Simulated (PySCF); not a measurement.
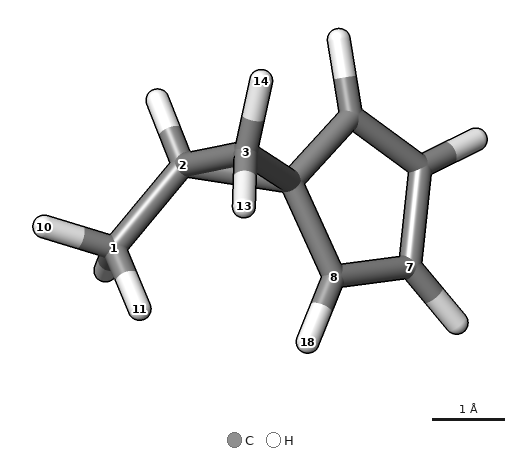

This is the input geometry for a relaxation of C8H10. Style: stick. Shown at a tilt.

The start comes from GFN2-xTB.

The calculation used PBE0-D3(BJ)/def2-SVP geometry optimisation, gas phase (PySCF).

```xyz
18

C    -2.0669   -0.3746    0.9187
C    -1.2148   -0.5051   -0.3155
C    -0.9344    0.6634   -1.1806
C     0.1952    0.0818   -0.3438
C     1.3118   -0.6571   -0.9499
C     2.4292   -0.4036   -0.2464
C     2.1111    0.5047    0.8296
C     0.8000    0.8009    0.7853
H    -1.7378   -1.0716    1.6871
H    -3.1049   -0.5973    0.6751
H    -2.0175    0.6328    1.3217
H    -1.3047   -1.4675   -0.8065
H    -1.3076    1.6293   -0.8751
H    -0.8699    0.5313   -2.2498
H     1.2043   -1.2899   -1.8117
H     3.4114   -0.7991   -0.4324
H     2.8291    0.8738    1.5398
H     0.2576    1.4543    1.4426
```

### Predict the outcome.

The atom that moves furthest after the best rigid fit is H9 (0.041 Å). By element the largest moves are H 0.041 Å, C 0.014 Å. Some distances before and after: C5–H15 1.075 → 1.091 Å, C6–C7 1.444 → 1.460 Å, C1–H10 1.089 → 1.102 Å, C2–H12 1.084 → 1.095 Å. After 4 geometry steps the energy has fallen by 5.50 kJ/mol. Largest force component: 0.53 eV/Å at the start, 0.02 eV/Å at the end. The forces were under the threshold at step 2 (counted from 0), but the run went on from there. The run took of the order of 50 core-seconds on a shared host.

Final geometry:

```xyz
18

C    -2.0720   -0.3819    0.9197
C    -1.2196   -0.4978   -0.3137
C    -0.9388    0.6622   -1.1859
C     0.1990    0.0849   -0.3469
C     1.3126   -0.6661   -0.9570
C     2.4389   -0.4087   -0.2503
C     2.1184    0.5144    0.8341
C     0.7979    0.8143    0.7875
H    -1.7614   -1.1050    1.6889
H    -3.1281   -0.5778    0.6756
H    -2.0153    0.6239    1.3598
H    -1.2900   -1.4653   -0.8214
H    -1.3095    1.6428   -0.8754
H    -0.8712    0.5207   -2.2669
H     1.2088   -1.3156   -1.8272
H     3.4301   -0.8192   -0.4480
H     2.8372    0.8984    1.5596
H     0.2545    1.4820    1.4557
```
